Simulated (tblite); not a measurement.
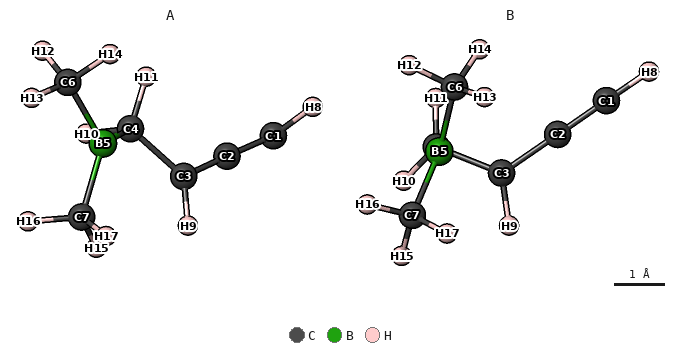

Two geometries of C6H10B (multiplicity 2), drawn at one scale. One is the start of a relaxation, the other its converged end. The picture is a ball-and-stick view, seen from a free direction.

Theory: tblite, GFN2-xTB geometry optimisation, gas phase. 

Question: Which of the two is the end point?

Answer: Structure B is the relaxed one. H13 moves most after the best rigid fit: 2.31 Å. Largest moves by element: H 2.31 Å, C 1.92 Å, B 0.54 Å. Some distances before and after: C3–B5 2.558 → 1.874 Å, C1–C2 1.333 → 1.209 Å, C2–C3 1.283 → 1.387 Å, C1–H8 1.099 → 1.049 Å. Bond angles that change, for instance: C2–C1–H8 114.3° → 179.2°, C3–C4–B5 110.8° → 74.8°, B5–C4–H10 103.8° → 116.9°. Among other motions, torsion angles change about C3–C4 by about 55°, B5–C6 by about 55°. The energy falls by 1.724 eV in 200 geometry steps.

Run time: the GFN2-xTB geometry optimisation behind this (17 atoms in its input) needed 0.92 s on one thread of Arm Neoverse V2, with a peak memory of 0.18 GiB. The host was shared with other jobs.
